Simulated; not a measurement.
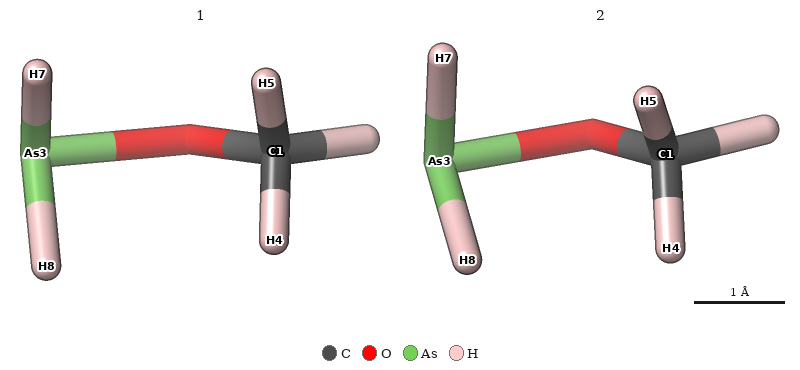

Two geometries of CH$_{5}$AsO, drawn at one scale. One is the start of a relaxation, the other its converged end. Style: stick. Shown at a tilt.

Computed with RKS PBE0/def2-SVP. (no spin polarisation; force threshold 0.015 eV/Å; at most 40 steps)

> Which of the two is the end point?

Structure 1 is the relaxed one. The run was meant to prepare an end point of a later path (inversion) calculation, from a guessed geometry; whether the relaxed structure still is that end point isn't judged here. The energy falls by 35.7 kJ/mol in 6 geometry steps. The largest force component goes from 3.1 to 0.009 eV/Å. An H atom moves most after the best rigid fit: 0.32 Å. Largest moves by element: H 0.32 Å, O 0.13 Å, C 0.12 Å, As 0.09 Å. Among the contacts that change: C–H 1.185 → 1.102 Å, As–H 1.619 → 1.541 Å, As–O 1.838 → 1.791 Å, C–H 1.074 → 1.108 Å. Bond angles that change, for instance: C–O–As 106.7° → 119.3°, O–C–H 116.3° → 112.2°, O–As–H 94.1° → 97.6°. Cost: 26 s on 1 thread of Arm Neoverse V1, on a shared host, peak memory 0.17 GiB.
